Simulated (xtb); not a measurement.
**Calculation of the molecule and its ions of CH₄FGaO₂**

System: CH₄FGaO₂, SMILES C[O][Ga]([OH])[F].
Method: GFN1-xTB (xtb 6.7.1).

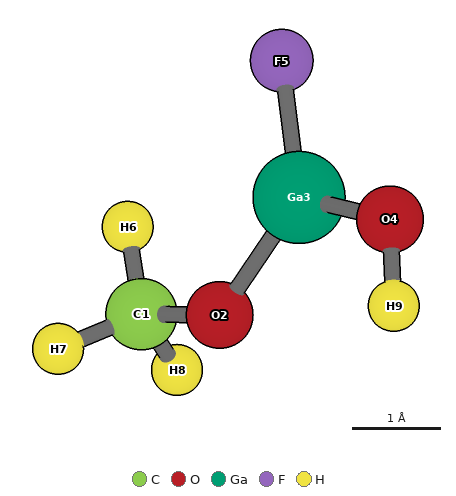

**Figure 1.** The input geometry (ball-and-stick view, seen at a tilt; atoms are numbered from 1 in the order of the input). Sticks mark near contacts.

**Input file (mol.coord)**
```
$coord
      0.761633327543      2.677037050750      1.212533319236  c
     -0.143753356026      0.160129722622      1.012184555503  o
     -0.314886953873     -1.762609917401     -1.704504618521  ga
     -1.501710549182     -4.802857998482     -1.489434888277  o
      0.757362546501     -0.502011414185     -4.558917032507  f
      1.533151812444      3.387725251699     -0.568495758702  h
      2.248072999912      2.706781339952      2.644643365522  h
     -0.802360704981      3.891847489966      1.797687013726  h
     -2.101413245106     -5.354709049478      0.330664277287  h
$end
```

**File xcontrol**
```
$chrg 0
$spin 0
$end
```

Hardware: 1 thread of Arm Neoverse V1, 24 GiB of memory available, shared host.

Launch command:
```bash
xtb mol.coord --vomega --cma -I xcontrol --parallel 1 | tee xtb.out
```

**Log**
```
* xtb version 6.7.1
   ID    Z sym.   atoms
    1    6 c      1
    2    8 o      2, 4
    3   31 ga     3
    4    9 f      5
    5    1 h      6-9

           -------------------------------------------------
          |                Calculation Setup                |
           -------------------------------------------------

          program call               : xtb mol.coord --vomega --cma -I xcontrol --parallel 1
          coordinate file            : mol.coord
          omp threads                :                     1

           -------------------------------------------------
          |                 G F N 1 - x T B                 |
           -------------------------------------------------

      * Hamiltonian:
        H0-scaling (s, p, d)           1.850000    2.250000    2.000000
        zeta-weighting                 0.000000
      * Dispersion:
        s8                             2.400000
        a1                             0.630000
        a2                             5.000000
        s9                             0.000000
      * Repulsion:
        kExp                           1.500000
        rExp                           1.000000
      * Coulomb:
        alpha                          2.000000
        third order                    atomic
        anisotropic                    false
      * Halogen bond correction:
        rad-scale                      1.300000
        damping                        0.440000

          ...................................................
          :                      SETUP                      :
          :.................................................:
          :  # basis functions                  34          :
          :  # atomic orbitals                  33          :
          :  # shells                           19          :
          :  # electrons                        30          :
          :  # halogen bonds                     0          :
          :  max. iterations                   250          :
          :  Hamiltonian                  GFN1-xTB          :
          :  restarted?                      false          :
          :  GBSA solvation                  false          :
          :  PC potential                    false          :
          :  electronic temp.          300.0000000     K    :
          :  accuracy                    1.0000000          :
          :  -> integral cutoff          0.2500000E+02      :
          :  -> integral neglect         0.1000000E-07      :
          :  -> SCF convergence          0.1000000E-05 Eh   :
          :  -> wf. convergence          0.2000000E-04 e    :
          :  Broyden damping             0.4000000          :
          :  net charge                          0          :
          :  unpaired electrons                  0          :
          ...................................................

 iter      E             dE          RMSdq      gap      omega  full diag
   1    -20.2721696 -0.202722E+02  0.648E+00    6.05       0.0  T
   2    -20.2874892 -0.153196E-01  0.384E+00    5.87       1.0  T
   3    -20.2873738  0.115477E-03  0.660E-01    5.94       1.0  T
   4    -20.2880660 -0.692239E-03  0.140E-01    5.71       1.0  T
   5    -20.2884017 -0.335674E-03  0.283E-02    5.80       1.2  T
   6    -20.2884110 -0.933659E-05  0.118E-02    5.81       2.8  T
   7    -20.2884115 -0.441447E-06  0.192E-03    5.81      17.4  T
   8    -20.2884115 -0.255225E-07  0.316E-04    5.81     105.5  T
   9    -20.2884115 -0.341668E-09  0.604E-05    5.81     551.9  T
  10    -20.2884115 -0.175149E-10  0.182E-05    5.81    1829.7  T

   *** convergence criteria satisfied after 10 iterations ***

         #    Occupation            Energy/Eh            Energy/eV
      -------------------------------------------------------------
         1        2.0000           -0.7871490             -21.4194
       ...           ...                  ...                  ...
         9        2.0000           -0.5290396             -14.3959
        10        2.0000           -0.5184123             -14.1067
        11        2.0000           -0.5034154             -13.6986
        12        2.0000           -0.4928084             -13.4100
        13        2.0000           -0.4903499             -13.3431
        14        2.0000           -0.4609500             -12.5431
        15        2.0000           -0.4575410             -12.4503 (HOMO)
        16                         -0.2439962              -6.6395 (LUMO)
        17                         -0.1527281              -4.1559
        18                         -0.1384815              -3.7683
        19                         -0.1141683              -3.1067
        20                         -0.1034864              -2.8160
       ...                                ...                  ...
        33                          0.6635289              18.0555
      -------------------------------------------------------------
                  HL-Gap            0.2135447 Eh            5.8108 eV
             Fermi-level           -0.3507686 Eh           -9.5449 eV

 SCC (total)                   0 d,  0 h,  0 min,  0.006 sec
 SCC setup                      ...        0 min,  0.000 sec (  1.037%)
 Dispersion                     ...        0 min,  0.000 sec (  0.448%)
 classical contributions        ...        0 min,  0.000 sec (  0.111%)
 integral evaluation            ...        0 min,  0.001 sec ( 22.767%)
 iterations                     ...        0 min,  0.002 sec ( 35.388%)
 molecular gradient             ...        0 min,  0.002 sec ( 38.096%)
 printout                       ...        0 min,  0.000 sec (  1.931%)

         :::::::::::::::::::::::::::::::::::::::::::::::::::::
         ::                     SUMMARY                     ::
         :::::::::::::::::::::::::::::::::::::::::::::::::::::
         :: total energy             -20.204852540262 Eh    ::
         :: gradient norm              0.091835208491 Eh/a0 ::
         :: HOMO-LUMO gap              5.810847541056 eV    ::
         ::.................................................::
         :: SCC energy               -20.288411488741 Eh    ::
         :: -> electrostatic           0.113409807027 Eh    ::
         :: repulsion energy           0.085557646542 Eh    ::
         :: dispersion energy         -0.001998698063 Eh    ::
         :: halogen bond corr.         0.000000000000 Eh    ::
         :: add. restraining           0.000000000000 Eh    ::
         :: total charge              -0.000000000000 e     ::
         :::::::::::::::::::::::::::::::::::::::::::::::::::::

           -------------------------------------------------
          |        vertical delta SCC IP calculation        |
           -------------------------------------------------

 iter      E             dE          RMSdq      gap      omega  full diag
   1    -19.6533558 -0.196534E+02  0.188E+00    5.81       0.0  T
   2    -19.4096123  0.243743E+00  0.356E+00    6.35       1.0  T
   3    -19.6724809 -0.262869E+00  0.151E+00    6.54       1.0  T
   4    -19.6948933 -0.224124E-01  0.841E-01    6.40       1.0  T
   5    -19.7055256 -0.106322E-01  0.468E-01    6.56       1.0  T
   6    -19.7051421  0.383445E-03  0.293E-01    6.61       1.0  T
   7    -19.7048176  0.324473E-03  0.266E-01    6.55       1.0  T
   8    -19.7061156 -0.129791E-02  0.125E-01    6.62       1.0  T
   9    -19.7065013 -0.385735E-03  0.361E-02    6.60       1.0  T
  10    -19.7063506  0.150659E-03  0.902E-02    6.59       1.0  T
  11    -19.7065181 -0.167468E-03  0.188E-02    6.60       1.8  T
  12    -19.7065252 -0.712388E-05  0.847E-03    6.60       3.9  T
  13    -19.7065262 -0.991617E-06  0.586E-03    6.60       5.7  T
  14    -19.7065270 -0.794678E-06  0.428E-04    6.60      77.9  T
  15    -19.7065270 -0.402048E-08  0.111E-04    6.60     301.4  T
  16    -19.7065270 -0.201794E-09  0.389E-05    6.60     857.6  T
     SCC iter.                  ...        0 min,  0.003 sec
     gradient                   ...        0 min,  0.002 sec
------------------------------------------------------------------------
empirical IP shift (eV):    4.8455
delta SCC IP (eV):   10.9884
------------------------------------------------------------------------
           -------------------------------------------------
          |        vertical delta SCC EA calculation        |
           -------------------------------------------------

 iter      E             dE          RMSdq      gap      omega  full diag
   1    -20.3752325 -0.203752E+02  0.264E+00    2.54       0.0  T
   2    -20.4082123 -0.329799E-01  0.145E+00    1.50       1.0  T
   3    -20.4112197 -0.300735E-02  0.709E-01    0.99       1.0  T
   4    -20.4113574 -0.137731E-03  0.177E-01    0.94       1.0  T
   5    -20.4113852 -0.278163E-04  0.525E-02    0.95       1.0  T
   6    -20.4113891 -0.385558E-05  0.217E-02    0.96       1.5  T
   7    -20.4113893 -0.214514E-06  0.444E-03    0.97       7.5  T
   8    -20.4113894 -0.139035E-06  0.152E-03    0.97      21.9  T
   9    -20.4113894 -0.168620E-07  0.513E-04    0.97      65.0  T
  10    -20.4113894 -0.231443E-08  0.213E-05    0.97    1565.5  T
  11    -20.4113894 -0.368061E-11  0.397E-06    0.97    8389.2  T
     SCC iter.                  ...        0 min,  0.002 sec
     gradient                   ...        0 min,  0.002 sec
------------------------------------------------------------------------
empirical EA shift (eV):    4.8455
delta SCC EA (eV):   -1.4991
------------------------------------------------------------------------

------------------------------------------------------------------------
Calculation of global electrophilicity index (IP+EA)²/(8·(IP-EA))
Global electrophilicity index (eV):    0.9014
------------------------------------------------------------------------
           -------------------------------------------------
          |                Property Printout                |
           -------------------------------------------------

    * Orbital Energies and Occupations

         #    Occupation            Energy/Eh            Energy/eV
      -------------------------------------------------------------
         1        2.0000           -0.5500923             -14.9688
       ...           ...                  ...                  ...
         4        2.0000           -0.4578185             -12.4579
         5        2.0000           -0.3822606             -10.4018
         6        2.0000           -0.3768291             -10.2540
         7        2.0000           -0.3654903              -9.9455
         8        2.0000           -0.3592997              -9.7770
         9        2.0000           -0.2971508              -8.0859
        10        2.0000           -0.2808427              -7.6421
        11        2.0000           -0.2711621              -7.3787
        12        2.0000           -0.2584852              -7.0337
        13        2.0000           -0.2583165              -7.0291
        14        2.0000           -0.2462668              -6.7013
        15        2.0000           -0.2451971              -6.6722
        16        1.0000           -0.0054427              -0.1481 (HOMO)
        17                          0.0300472               0.8176 (LUMO)
        18                          0.0780576               2.1241
        19                          0.0794888               2.1630
        20                          0.0916956               2.4952
        21                          0.1219424               3.3182
        22                          0.1807392               4.9182
        23                          0.2154353               5.8623
        24                          0.2290892               6.2338
        25                          0.2830620               7.7025
        26                          0.2900902               7.8938
        27                          0.3300677               8.9816
       ...                                ...                  ...
        33                          0.8951420              24.3581
      -------------------------------------------------------------
                  HL-Gap            0.0354899 Eh            0.9657 eV
             Fermi-level           -0.0565088 Eh           -1.5377 eV

  Mulliken/CM5 charges         n(s)   n(p)   n(d)
     1      0.17948  0.05979   0.962  2.859  0.000
     2     -0.56633 -0.65969   1.666  4.900  0.000
     3      0.35316  0.43565   1.307  1.005  0.335
     4     -0.62913 -0.80230   1.696  4.934  0.000
     5     -0.46371 -0.47828   1.812  5.651  0.000
     6     -0.01003  0.04948   1.010  0.000  0.000
     7     -0.03478  0.02466   1.035  0.000  0.000
     8     -0.03390  0.02533   1.034  0.000  0.000
     9      0.20524  0.34537   0.795  0.000  0.000

Wiberg/Mayer (AO) data.
largest (>0.10) Wiberg bond orders for each atom

 ---------------------------------------------------------------------------
     #   Z sym  total        # sym  WBO       # sym  WBO       # sym  WBO
 ---------------------------------------------------------------------------
     1   6      3.969 --     2      0.989     8      0.989     7      0.989
                             6      0.979
     2   8      2.019 --     1      0.989     3      0.865
     3  31      2.892 --     4      1.033     2      0.865     5      0.846
                             9      0.130
     4   8      2.009 --     3      1.033     9      0.888
     5   9      0.952 --     3      0.846
     6   1      1.023 --     1      0.979
     7   1      1.027 --     1      0.989
     8   1      1.026 --     1      0.989
     9   1      1.061 --     4      0.888     3      0.130
 ---------------------------------------------------------------------------

Topologies differ in total number of bonds
Writing topology from bond orders to xtbtopo.mol

 dipole moment from electron density (au)
     X       Y       Z
  -4.5866   0.4602   0.0036  total (Debye):   11.716

           -------------------------------------------------
          | TOTAL ENERGY              -20.327830491379 Eh   |
          | GRADIENT NORM               0.188525392256 Eh/α |
          | HOMO-LUMO GAP               0.965729840881 eV   |
           -------------------------------------------------

------------------------------------------------------------------------
------------------------------------------------------------------------
 total:
 *  cpu-time:     0 d,  0 h,  0 min,  0.024 sec
 * ratio c/w:     1.000 speedup
 SCF:
 *  cpu-time:     0 d,  0 h,  0 min,  0.019 sec
 * ratio c/w:     1.000 speedup
```

**Standard error**
```
normal termination of xtb
```

**Summary**

```json
{"quantity": "outcome", "value": "converged"}
{"quantity": "electrons treated", "value": "30"}
{"quantity": "total energy", "value": "−20.204853 hartree"}
{"quantity": "dispersion energy", "value": "−0.001999 hartree"}
{"quantity": "basis functions", "value": "34"}
{"quantity": "peak memory", "value": "0.076 GiB"}
```
